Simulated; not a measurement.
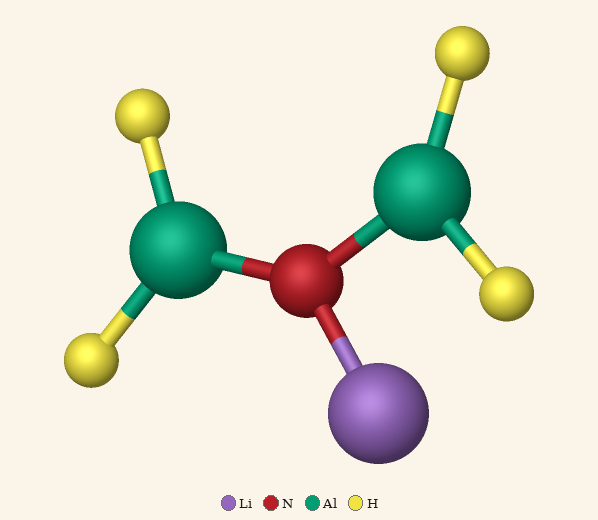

The geometry was computed by an optimisation with PBE0-D4/def2-TZVP. No frequency run is at hand to confirm it as a minimum.

Description:

Formula Al₂H₄LiN. This geometry has Cs symmetry. All atoms lie on one plane.

More results for the same structure follow; atom numbers are the same in all pictures, views and colours differ.

**Geometry**

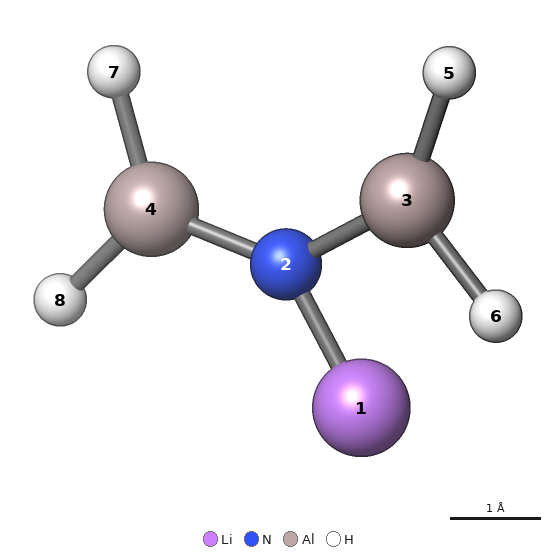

No frequency run is at hand to confirm it as a minimum.

What are the angles Li1–N2–Al3, Li1–N2–Al4, Al3–N2–Al4, N2–Al3–H5, N2–Al3–H6, H5–Al3–H6, N2–Al4–H7, N2–Al4–H8, H7–Al4–H8?

```
     angle  degrees
Li1–N2–Al3     87.8
Li1–N2–Al4    137.6
Al3–N2–Al4    134.6
 N2–Al3–H5    138.5
 N2–Al3–H6    103.0
 H5–Al3–H6    118.5
 N2–Al4–H7    123.4
 N2–Al4–H8    119.4
 H7–Al4–H8    117.2
```

**Electronic properties**

No frequency run is at hand to confirm it as a minimum. Level of theory: RKS PBE0-D4/def2-TZVPP.

**What is the LUMO energy (Kohn–Sham orbital)?**

−0.96 eV.

**Estimate the dispersion correction.**

−13.5 kJ/mol.

**Estimate the HOMO energy (Kohn–Sham orbital).**

−6.64 eV.

**Dipole moment**

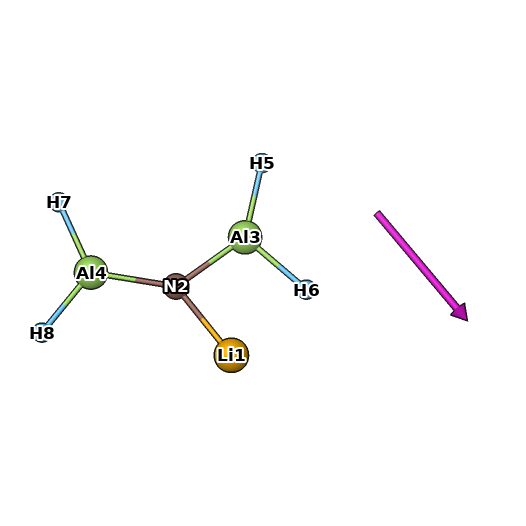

The arrow beside the molecule shows the direction of the dipole moment, from the negative to the positive end (its length means nothing). No frequency run is at hand to confirm it as a minimum. Method: RKS PBE0-D4/def2-TZVP.

**Estimate the dipole moment.**

5.13 D; it points from the side of H7 to the side of Li1, H6 (the outermost atoms at the two ends).

**Charges**

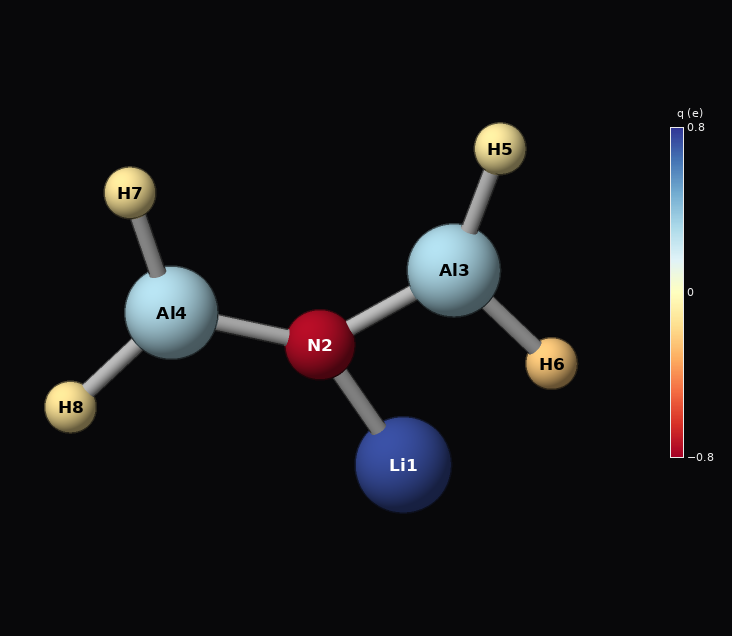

Atoms are coloured by their Mulliken charges. No frequency run is at hand to confirm it as a minimum. Level of theory: RKS PBE0-D4/def2-TZVP.

**Which atom carries the highest charge (most positive or least negative)?**

Li1 (0.74 e).

**And the lowest?**

N2 (−0.75 e).

Give the Mulliken charges atom by atom.

| atom | value (e) |
| --- | --- |
| Li1 | 0.74 |
| N2 | −0.75 |
| Al3 | 0.31 |
| Al4 | 0.30 |
| H5 | −0.11 |
| H6 | −0.23 |
| H7 | −0.12 |
| H8 | −0.13 |

Mulliken values depend strongly on the basis set and can even reverse the polarity of a bond.

Wall-clock times with 8 atoms in the input: PBE0-D4/def2-TZVPP, 3.3 s; PBE0-D4/def2-TZVP, 1.9 min. They ran on 2 threads of Arm Neoverse V1. Launch command: `dft run in.yaml --threads 2 --pin off --events-out ev --progress --plain --max-ram 4352MiB`. Each time covers all that its run computed. The hosts were shared, and the program was a development build.
